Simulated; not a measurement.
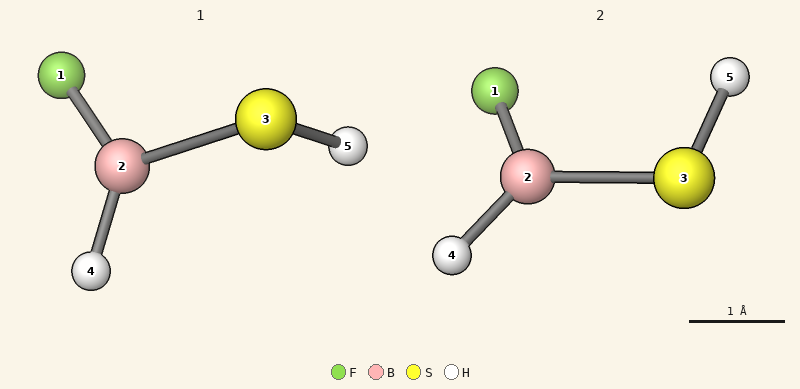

Two geometries of BH$_{2}$SF, drawn at one scale. One is the start of a relaxation, the other its converged end. Style: ball-and-stick. Shown at a tilt.

Theory: RKS B3LYP-D4/def2-SVP. Settings: no spin polarisation; force threshold 0.015 eV/Å; at most 40 steps.

Question: Which of the two is the end point?

Answer: Structure 2 is the relaxed one. The run was meant to prepare an end point of a later path (torsion) calculation, from a guessed geometry; whether the relaxed structure still is that end point isn't judged here. The atom that moves furthest after the best rigid fit is H5 (0.76 Å). Largest moves by element: H 0.76 Å, S 0.69 Å, F 0.41 Å, B 0.13 Å. Some distances before and after: F1–B2 1.397 → 1.326 Å, B2–S3 1.858 → 1.799 Å, B2–H4 1.156 → 1.204 Å, S3–H5 1.389 → 1.355 Å. Among the angles between lasting bonds that change: F1–B2–H4 123.9° → 119.8°, B2–S3–H5 93.5° → 96.6°, F1–B2–S3 119.0° → 121.3°. Among other motions, groups turn about B2–S3 by about 90°. After 10 accepted moves (12 points after the start) the energy has fallen by 0.813 eV. Largest force component: 3.2 eV/Å at the start, 0.0057 eV/Å at the end. The line search rejected the trial steps at points 1, 8 of the run, counted from 0.

The B3LYP-D4/def2-SVP relaxation behind this (5 atoms in its input) took 22 s on one thread (processor not recorded). Command: `dft run input.yaml --threads 1 --pin off --max-ram 2048MiB --backend cpu --events-out ev --progress --plain --runs-dir out`. The program was a development build.
